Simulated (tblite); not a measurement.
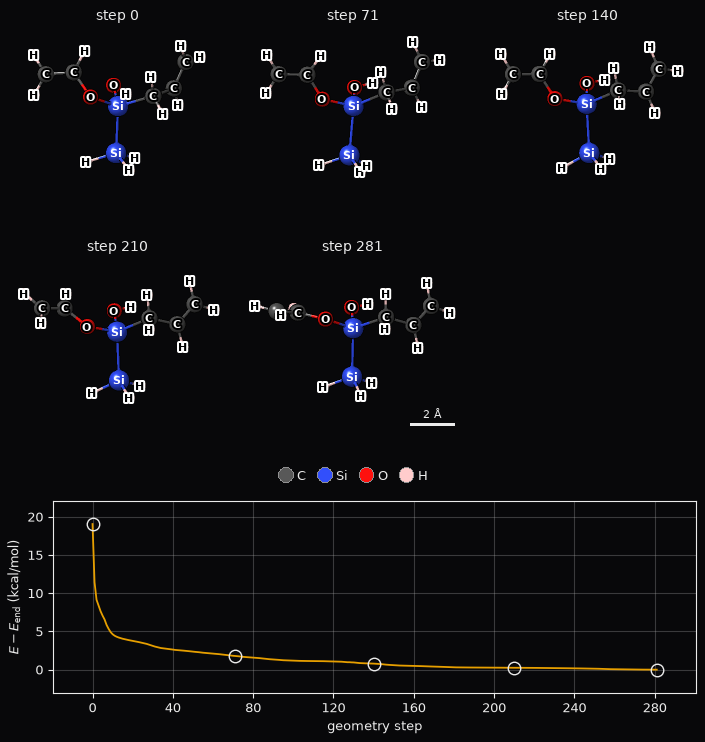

Frames of a relaxation of C₅H₁₂O₂Si₂, marked on the history of the run. A ball-and-stick model, seen at a tilt.

Level of theory: GFN2-xTB geometry optimisation, gas phase (tblite 0.8.0). 

> Describe the path.

The largest move after the best rigid fit is that of an H atom, 2.28 Å. Largest moves by element: H 2.28 Å, C 0.81 Å, O 0.60 Å, Si 0.48 Å. Among the contacts that change: O–Si 1.739 → 1.631 Å, Si–Si 2.221 → 2.306 Å, O–Si 1.714 → 1.640 Å, H–O 1.015 → 0.952 Å. Bond angles that change, for instance: Si–O–H 107.2° → 121.7°, Si–O–C 116.9° → 131.0°, H–Si–H 113.4° → 106.0°. Among other motions, groups turn about C–O by about 55°, O–Si by about 50°, C–Si by about 30°. Over 281 geometry steps the energy falls by 19.1 kcal/mol. From step 0 to 71: an H atom moves most (0.80 Å), energy −17.3 kcal/mol. From step 71 to 140: an H atom moves most (0.81 Å), energy −1.00 kcal/mol. From step 140 to 210: an H atom moves most (1.09 Å), energy −0.53 kcal/mol. From step 210 to 281: an H atom moves most (0.77 Å), energy −0.26 kcal/mol.

```csv
step,"E − E(0), kcal/mol"
0,0.00
1,-7.61
2,-9.92
3,-10.67
4,-11.40
5,-11.98
6,-12.49
7,-13.20
8,-13.71
9,-14.13
10,-14.42
24,-15.51
39,-16.39
53,-16.77
67,-17.15
81,-17.50
96,-17.84
110,-17.93
124,-18.02
138,-18.24
153,-18.52
167,-18.63
181,-18.76
195,-18.78
210,-18.80
224,-18.83
238,-18.88
252,-18.94
267,-19.03
281,-19.06
```

Cost: the GFN2-xTB geometry optimisation behind this (21 atoms in its input) took 2.9 s (wall time) on one thread of Arm Neoverse V1, with a peak memory of 0.18 GiB. The host was shared, so the time is rough.
